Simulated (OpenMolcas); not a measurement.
Excited-state calculation of SiHSClF (part 1 of 4)

SiHSClF, multiplicity 2, SMILES F[Si](S)Cl, computed with CASSCF/ANO-RCC-VDZ, DKH2 (OpenMolcas 26.06).

The geometry comes from this level: PBE0-D4/def2-TZVP.

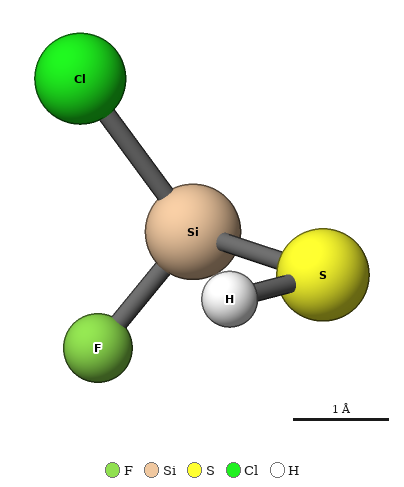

Fig. 1: The structure as given in the input (ball-and-stick view, seen at a tilt). Bond lengths as drawn: Cl–Si 2.05 Å, F–Si 1.59 Å, H–S 1.35 Å and S–Si 2.13 Å.

## The input
```
&gateway
 coord=struct.xyz
 basis=ANO-RCC-MB
 group=NoSym

&seward

&rasscf
 fileorb=$CurrDir/step1.UnaOrb
 alter=3
 1 19 27
 1 25 28
 1 30 33
 spin=2
 nactel=7 0 0
 inactive=25
 ras2=7
 ciroot=3 3 1
 orblisting=Nothing
>>> COPY $Project.RunFile RUNFIL1
>>> COPY $Project.RasOrb INPORB

&gateway
 coord=struct.xyz
 basis=ANO-RCC-VDZ
 group=NoSym
 ricd

&seward
>>> COPY $Project.RunFile RUNFIL2

&expbas

&rasscf
 fileorb=$Project.ExpOrb
 spin=2
 nactel=7 0 0
 inactive=25
 ras2=7
 ciroot=3 3 1
 orblisting=Nothing
```

## File struct.xyz
```
5

F      1.365900     0.779800    -0.805000
Si     0.179200    -0.285900    -0.810900
S     -1.537100     0.537800     0.134500
Cl     0.909900    -1.928000     0.170400
H     -0.867900     0.822600     1.269700
```

Run on 1 thread of Arm Neoverse V1, 24 GiB of memory available, shared host.

Launched with:
```bash
export MOLCAS_MEM=1860
pymolcas step2.inp > step2.log
```

## What the program printed
```
--- Start Module: gateway ---

                                              &GATEWAY

                       available to each process: 1.9 GB of memory, 1 thread

++    Symmetry information:
      ---------------------

                    Character Table for C1

                             E
                    a        1  x, y, xy, Rz, z, xz, Ry, yz, Rx, I
--

++    Basis set information:
      ----------------------

      Basis set label: F.ANO-RCC...2S1P.

      Electronic valence basis set:
      ------------------
      Associated Effective Charge   9.000000 au
      Associated Actual Charge      9.000000 au
      Nuclear Model: Point charge

      Shell  nPrim  nBasis  Cartesian Spherical Contaminant
         s      14       2        X
         p       9       1        X

      Basis set label: SI.ANO-RCC...3S2P.

      Electronic valence basis set:
      ------------------
      Associated Effective Charge  14.000000 au
      Associated Actual Charge     14.000000 au
      Nuclear Model: Point charge

      Shell  nPrim  nBasis  Cartesian Spherical Contaminant
         s      17       3        X
         p      12       2        X

      Basis set label: S.ANO-RCC...3S2P.

      Electronic valence basis set:
      ------------------
      Associated Effective Charge  16.000000 au
      Associated Actual Charge     16.000000 au
      Nuclear Model: Point charge

      Shell  nPrim  nBasis  Cartesian Spherical Contaminant
         s      17       3        X
         p      12       2        X

      Basis set label: CL.ANO-RCC...3S2P.

      Electronic valence basis set:
      ------------------
      Associated Effective Charge  17.000000 au
      Associated Actual Charge     17.000000 au
      Nuclear Model: Point charge

      Shell  nPrim  nBasis  Cartesian Spherical Contaminant
         s      17       3        X
         p      12       2        X

      Basis set label: H.ANO-RCC...1S.

      Electronic valence basis set:
      ------------------
      Associated Effective Charge   1.000000 au
      Associated Actual Charge      1.000000 au
      Nuclear Model: Point charge

      Shell  nPrim  nBasis  Cartesian Spherical Contaminant
         s       8       1        X
--

++    Molecular structure info:
      -------------------------

                    ************************************************
                    **** Cartesian Coordinates / bohr, angstrom ****
                    ************************************************

     Center  Label                x              y              z                     x              y              z
        1      F1               2.581177       1.473608      -1.521230              1.365900       0.779800      -0.805000
        2      SI2              0.338639      -0.540273      -1.532379              0.179200      -0.285900      -0.810900
        3      S3              -2.904698       1.016295       0.254168             -1.537100       0.537800       0.134500
        4      CL4              1.719462      -3.643392       0.322009              0.909900      -1.928000       0.170400
        5      H5              -1.640093       1.554489       2.399385             -0.867900       0.822600       1.269700

                    ***************************************
                    *    InterNuclear Distances / bohr    *
                    ***************************************

               1 F1            2 SI2           3 S3            4 CL4           5 H5
    1 F1       0.000000
    2 SI2      3.014103        0.000000
    3 S3       5.784116        4.016701        0.000000
    4 CL4      5.506703        3.869726        6.565069        0.000000
    5 H5       5.761674        4.874646        2.547712        6.528404        0.000000

                    *******************************************
                    *    InterNuclear Distances / angstrom    *
                    *******************************************

               1 F1            2 SI2           3 S3            4 CL4           5 H5
    1 F1       0.000000
    2 SI2      1.594995        0.000000
    3 S3       3.060822        2.125547        0.000000
    4 CL4      2.914022        2.047771        3.474085        0.000000
    5 H5       3.048946        2.579552        1.348191        3.454683        0.000000
--

            Nuclear Potential Energy            266.50339021 au

--- Stop Module: gateway /rc=_RC_ALL_IS_WELL_ ---

--- Start Module: seward ---

                                              &SEWARD

                       available to each process: 1.9 GB of memory, 1 thread

               SEWARD will generate:
                  Multipole Moment integrals up to order  2
                  Kinetic Energy integrals
                  Nuclear Attraction integrals (point charge)
                  One-Electron Hamiltonian integrals
                  Velocity integrals
                  Relativistic Douglas-Kroll-Hess integrals:
                    - Parametrization         : EXP
                    - DKH order of Hamiltonian: 2
                    - DKH order of Properties : 0
                         - multipole moment operators
                         - electric potential operators
                         - contact operators
                  Orbital angular momentum around (  0.2099  -0.7002  -0.4348 )
                  Velocity quadrupole around (  0.2099  -0.7002  -0.4348 )
                  Atomic mean-field integrals
                  Two-Electron Repulsion integrals

                   Integrals are discarded if absolute value <: 1.00E-14
                   Integral cutoff threshold is set to       <: 1.00E-16

            Nuclear Potential Energy            266.50339021 au

      Basis set specifications :
      Symmetry species         a
      Basis functions           33

--- Stop Module: seward /rc=_RC_ALL_IS_WELL_ ---
--- Module seward spent 1 second ---

--- Start Module: rasscf ---

                                              &RASSCF

                       available to each process: 1.9 GB of memory, 1 thread

      Header of the ONEINT file:
      --------------------------

      OrdInt status: non-squared

      Cartesian coordinates in angstrom:
      -----------------------------------------------------
      No.  Label        X            Y            Z
      -----------------------------------------------------
       1   F1         1.36590000   0.77980000  -0.80500000
       2   SI2        0.17920000  -0.28590000  -0.81090000
       3   S3        -1.53710000   0.53780000   0.13450000
       4   CL4        0.90990000  -1.92800000   0.17040000
       5   H5        -0.86790000   0.82260000   1.26970000
      -----------------------------------------------------
      Nuclear repulsion energy =  266.50339021

++    Wave function specifications:
      -----------------------------

      Number of closed shell electrons          50
      Number of electrons in active shells       7
      Max number of holes in RAS1 space          0
      Max nr of electrons in RAS3 space          0
      Number of inactive orbitals               25
      Number of active orbitals                  7
      Number of secondary orbitals               1
      Spin quantum number                      0.5
      State symmetry                             1
--

++    Orbital specifications:
      -----------------------

      Symmetry species                           1
                                                 a
      Frozen orbitals                            0
      Inactive orbitals                         25
      Active orbitals                            7
      RAS1 orbitals                              0
      RAS2 orbitals                              7
      RAS3 orbitals                              0
      Secondary orbitals                         1
      Deleted orbitals                           0
      Number of basis functions                 33
--

++    CI expansion specifications:
      ----------------------------

      Number of CSFs                           784
      Number of determinants                  1225
      Number of root(s) required                 3
      Root chosen for geometry opt.              3
      CI roots used                              1     2     3
      weights                                0.333 0.333 0.333
      highest root included in the CI            3
      max. size of the explicit Hamiltonian    200
--

++    Optimization specifications:
      ----------------------------

      RASSCF algorithm: Conventional
      Maximum number of macro iterations       200
      Maximum number of SX iterations          100
      Threshold for RASSCF energy            1.000E-08
      Threshold for max MO rotation          1.000E-01
      Threshold for max BLB element          1.000E-04
      Level shift parameter                  5.000E-01
      Make Quasi-Newton update
--

      The MO-coefficients are taken from the file:
      step1.UnaOrb
      Title:UHF natural orbitals

      Total molecular charge    0.00

      Molecular orbitals exchanged:
        In symmetry  1 :  19  27
        In symmetry  1 :  25  28
        In symmetry  1 :  30  33

      ************************************************************************************************************************
      *                                            Wave function control section                                             *
      ************************************************************************************************************************

                                         RASSCF iterations: Energy and convergence statistics
                                         ----------------------------------------------------

          iter iter root      energy       change     param      element    value   shift minimum  type update hh:mm:ss
 Nr of preliminary CI iterations:   4
      Total energies have been shifted. Add                -1000.00 au
        1   1   45    0  -248.88279403    0.00E+00   8.78E-02   15  26 1  3.98E-02*  0.40   0.00    SX    NO    0:00:00
        2   4   66    0  -248.89878065   -1.60E-02*  8.02E-02   19  29 1 -1.59E-02*  0.38   0.00    SX    NO    0:00:00
        3   4   48    0  -248.90920614   -1.04E-02* -6.98E-02   21  28 1  1.04E-02*  0.37   0.00    SX    NO    0:00:00
        4   4   18    0  -248.91735578   -8.15E-03* -6.95E-02   21  28 1  9.16E-03*  0.36   0.00    SX    NO    0:00:00
        5   4   28    0  -248.92297880   -5.62E-03* -1.65E-01*  21  28 1  6.73E-03*  0.35   2.50    QN   YES    0:00:00
        6   4   22    0  -248.92924328   -6.26E-03* -1.26E-01*  29  33 1 -3.68E-03*  0.33   1.43    QN   YES    0:00:00
        7   4   26    0  -248.93108774   -1.84E-03* -1.79E-01*  29  33 1 -4.59E-03*  0.32   2.20    QN   YES    0:00:00
        8   5   23    0  -248.93355680   -2.47E-03* -3.46E-01*  21  28 1 -5.12E-03*  0.32   2.50    QN   YES    0:00:00
        9   5   62    0  -248.93810483   -4.55E-03* -1.79E-01*  20  27 1 -1.16E-02*  0.32   1.35    QN   YES    0:00:00
       10   5   32    0  -248.93892138   -8.17E-04*  3.63E-02   20  27 1 -1.77E-02*  0.32   0.81    QN   YES    0:00:00
       11   5   51    0  -248.94116395   -2.24E-03*  1.20E-01*  20  27 1 -1.45E-02*  0.32   2.50    QN   YES    0:00:00
       12   6   72    0  -248.94688417   -5.72E-03* -2.22E-01*  24  33 1 -1.56E-02*  0.34   2.50    QN   YES    0:00:00
       13   6   24    0  -248.95428422   -7.40E-03*  6.76E-02   29  33 1  2.09E-02*  0.32   0.86    QN   YES    0:00:00
       14   4   29    0  -248.95537157   -1.09E-03*  8.95E-02   29  33 1  1.64E-02*  0.32   0.91    QN   YES    0:00:00
       15   4   38    0  -248.95536678    4.79E-06*  5.26E-02   24  33 1 -1.53E-02*  0.32   0.49    SX   YES    0:00:00
       16   7   12    0  -248.96052971   -5.16E-03*  6.01E-02   29  33 1  1.18E-02*  0.32   2.50    LS   YES    0:00:00
       17   4   20    0  -248.96472152   -4.19E-03*  6.65E-02   29  33 1  8.20E-03*  0.32   2.50    LS   YES    0:00:00
       18   4   17    0  -248.96706443   -2.34E-03*  1.68E-01*  15  27 1 -4.98E-03*  0.32   1.43    QN   YES    0:00:00
       19   4   16    0  -248.96845117   -1.39E-03* -1.15E-01*  24  33 1  5.14E-03*  0.32   1.60    QN   YES    0:00:00
       20   4   15    0  -248.96928309   -8.32E-04*  9.10E-02   24  33 1  4.01E-03*  0.32   1.68    QN   YES    0:00:00
       21   4   15    0  -248.96975688   -4.74E-04*  4.70E-02   25  31 1 -2.20E-03*  0.33   1.47    QN   YES    0:00:00
       22   4   14    0  -248.96994541   -1.89E-04* -1.96E-02   22  33 1  1.70E-03*  0.33   1.31    QN   YES    0:00:00
       23   4   13    0  -248.97000700   -6.16E-05* -7.53E-03   24  33 1 -1.19E-03*  0.33   1.41    QN   YES    0:00:00
       24   4   12    0  -248.97003050   -2.35E-05* -7.06E-03   20  31 1  4.52E-04*  0.33   1.51    QN   YES    0:00:00
       25   4   12    0  -248.97004113   -1.06E-05* -6.11E-03   22  27 1 -2.81E-04*  0.33   1.62    QN   YES    0:00:00
       26   4   12    0  -248.97004633   -5.20E-06* -2.76E-03   20  27 1 -2.25E-04*  0.33   1.46    QN   YES    0:00:00
       27   4    9    0  -248.97004801   -1.68E-06* -1.07E-03   20  27 1 -1.39E-04*  0.33   1.42    QN   YES    0:00:00
       28   4    8    0  -248.97004850   -4.90E-07* -8.67E-04   24  30 1  8.53E-05   0.33   1.43    QN   YES    0:00:00
       29   3    8    0  -248.97004866   -1.67E-07* -8.88E-04   24  33 1 -1.11E-04*  0.33   1.56    QN   YES    0:00:00
       30   3    9    0  -248.97004875   -8.66E-08* -8.14E-04   24  33 1 -8.42E-05   0.33   1.68    QN   YES    0:00:00
       31   3    8    0  -248.97004881   -6.03E-08* -7.38E-04   25  31 1 -5.71E-05   0.33   1.75    QN   YES    0:00:00
       32   3    8    0  -248.97004886   -4.55E-08* -5.47E-04   25  31 1 -3.20E-05   0.33   1.66    QN   YES    0:00:00
       33   3    8    0  -248.97004888   -2.70E-08* -2.38E-04   22  31 1  2.34E-05   0.33   1.50    QN   YES    0:00:00
       34   3    7    0  -248.97004889   -1.20E-08* -2.53E-04   19  31 1  1.17E-05   0.33   1.38    QN   YES    0:00:00
       35   1    6    0  -248.97004890   -3.75E-09   3.81E-05   25  31 1  7.91E-06   0.33   1.18    QN   YES    0:00:00
      Convergence after 35 iterations
       36   1    6    0  -248.97004890   -9.19E-10   3.81E-05   23  33 1 -4.56E-06   0.33   1.18    QN   YES    0:00:00

      ************************************************************************************************************************
                                                      Wave function printout:
                       occupation of active orbitals, and spin coupling of open shells (u,d: Spin up or down)
      ************************************************************************************************************************

      Note: transformation to natural orbitals
      has been made, which may change the order of the CSFs.

      printout of CI-coefficients larger than  0.05 for root  1
      energy=   -1249.076126
      conf/sym  1111111     Coeff  Weight
             1  222u000  -0.87762 0.77022
             3  2u22000   0.11689 0.01366
             4  u222000  -0.37369 0.13965
             7  222000u   0.15693 0.02463
            16  u22d00u   0.08055 0.00649
            43  u22u00d   0.10791 0.01164
            80  220u200  -0.09431 0.00889

      printout of CI-coefficients larger than  0.05 for root  2
      energy=   -1248.947540
      conf/sym  1111111     Coeff  Weight
             1  222u000   0.06483 0.00420
             3  2u22000   0.95914 0.91995
             4  u222000   0.14538 0.02114
            13  2u2d00u   0.10194 0.01039
            40  2u2u00d   0.06914 0.00478
            70  2u20002  -0.07217 0.00521
           161  2u02200  -0.10167 0.01034

      printout of CI-coefficients larger than  0.05 for root  3
      energy=   -1248.886480
      conf/sym  1111111     Coeff  Weight
             1  222u000  -0.42174 0.17786
             3  2u22000  -0.10289 0.01059
             4  u222000   0.85266 0.72702
             7  222000u  -0.20529 0.04214
            12  2u2d0u0  -0.05224 0.00273
            74  u220020  -0.05900 0.00348
            79  u220002  -0.07136 0.00509
           128  022u020  -0.05122 0.00262
           170  u202200  -0.09118 0.00831

      Natural orbitals and occupation numbers for root  1
      sym 1:   1.978931   1.993971   1.970533   0.999580   0.030791   0.007477   0.018717

      Natural orbitals and occupation numbers for root  2
      sym 1:   1.993161   1.001048   1.972613   1.959482   0.034113   0.018092   0.021492

      Natural orbitals and occupation numbers for root  3
      sym 1:   1.023781   1.993097   1.969635   1.902620   0.032021   0.019211   0.059634

      ************************************************************************************************************************
      *                                                    Final results                                                     *
      ************************************************************************************************************************

++    Final optimization conditions:
      ------------------------------

      Average CI energy                           -1248.97004890
      RASSCF energy for state  3                  -1248.88648038
      Super-CI energy                                -0.00000000
      RASSCF energy change                            0.00000000
      Max change in MO coefficients               4.263E-05
      Max non-diagonal density matrix element     3.809E-05
      Maximum BLB matrix element                 -4.557E-06
      (orbital pair  23,  33 in symmetry   1)
      Norm of electronic gradient            3.529E-02
--

      Final state energy(ies):
      ------------------------

::    RASSCF root number  1 Total energy:  -1249.07612599
::    RASSCF root number  2 Total energy:  -1248.94754033
::    RASSCF root number  3 Total energy:  -1248.88648038
      Von Neumann Entropy (Root   1) =  0.72657

      Mulliken population analysis for root number:  1
      -----------------------------------------------

++    Molecular charges:
      ------------------
```

Time and hardware: the OpenMolcas run behind this (5 atoms in its input) took 12 s (wall time) on one thread of Arm Neoverse V1. The machine was shared with other jobs.
